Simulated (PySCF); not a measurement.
**Run report: TiHF, frequency calculation**

TiHF, computed with UKS-based PBE0, Ti def2-TZVP, H def2-TZVP, F def2-TZVP; non-relativistic Hamiltonian; density fitting (PySCF 2.14.0).

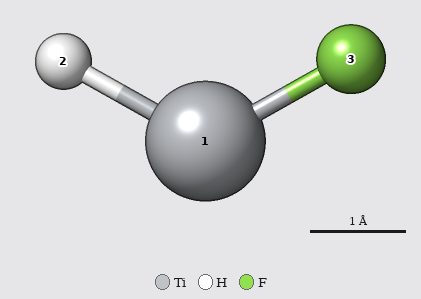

*The structure as given in the input (ball-and-stick view, seen at a tilt; atoms are numbered from 1 in the order of the input). Sticks mark near contacts.*

Bond lengths as drawn: F–Ti 1.78 Å and H–Ti 1.75 Å.

The input:
```python
from pyscf import gto, scf, dft
mol = gto.M(atom='''
Ti    -0.405159    -0.000000    -0.269745
H     -1.965248    -0.000000     0.521371
F      1.123345     0.000000     0.643628''',
    basis={'Ti': 'def2-TZVP', 'H': 'def2-TZVP', 'F': 'def2-TZVP'},
    charge=0, spin=0)
mf = dft.UKS(mol, xc='PBE0')
mf.grids.atom_grid = (75, 302)
aux = {'Ti': 'def2-universal-JKFIT', 'H': 'def2-universal-JKFIT', 'F': 'def2-universal-JKFIT'}
mf = mf.density_fit(auxbasis=aux)
mf.conv_tol = 1e-09
mf.diis_space = 10
mf.max_cycle = 60
mf.verbose = 4
mf.kernel()
```

The script is an equivalent of the set-up of the self-consistent field. The run itself was carried out by a driver, which started from the orbitals of the step before it where there was one and computed the further properties.

Machine: 2 threads of Arm Neoverse V1, 24 GiB of memory available, shared host.

Run as:
```bash
OMP_NUM_THREADS=2 python axn.py task.json out
```

What the program printed:
```
init E= -949.630878575622
  alpha nocc = 16  HOMO = -0.207924608785646  LUMO = -0.0696221774381033
  beta  nocc = 16  HOMO = -0.207923772521887  LUMO = -0.0696221774381033
  HOMO = -0.207923772522  LUMO = -0.0696221774381  gap/eV = 3.76338
cycle= 1 E= -949.63087857563  delta_E= -7.5e-12  |g|= 1.71e-06  |ddm|= 3.9e-06
  alpha nocc = 16  HOMO = -0.207923864257843  LUMO = -0.0696216978401162
  beta  nocc = 16  HOMO = -0.207923038965035  LUMO = -0.0696216978401162
  HOMO = -0.207923038965  LUMO = -0.0696216978401  gap/eV = 3.76337
Extra cycle  E= -949.630878575627  delta_E= 2.73e-12  |g|= 3.32e-06  |ddm|= 4.29e-06
converged SCF energy = -949.630878575627  <S^2> = 1.0018083  2S+1 = 2.2376848
```

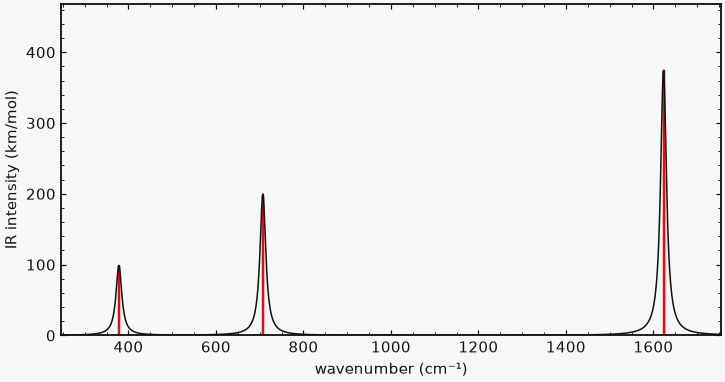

*Harmonic infrared spectrum, unscaled: sticks (degenerate modes added up, dark ones marked on the axis) with a Lorentzian envelope of 16 cm⁻¹ full width, scaled to the tallest stick.*

3 modes from 378 to 1623 cm⁻¹, none imaginary. The strongest line is at 1623 cm⁻¹ (375 km/mol). All modes, in cm⁻¹ (km/mol): 378 (99), 707 (199), 1623 (375).

Results in brief:

| quantity | value |
| --- | --- |
| outcome | converged |
| total energy | −949.630879 hartree |
| ⟨S²⟩ | 1.002 |
| HOMO | −5.66 eV |
| LUMO | −1.89 eV |
| zero-point energy | 0.006171 hartree |
| dipole moment | 3.32 D |
| wavenumbers, lowest and highest | 378 and 1623 cm⁻¹ |
| wall time | 1.9 min (CPU time 3 min) |
| peak memory | 0.9 GiB |

Checks after the run noted: the SCF density has lower symmetry than the nuclear frame; spin contamination. ⟨S²⟩ is 1.00 against 0.00 for a pure state: the solution is spin-contaminated.
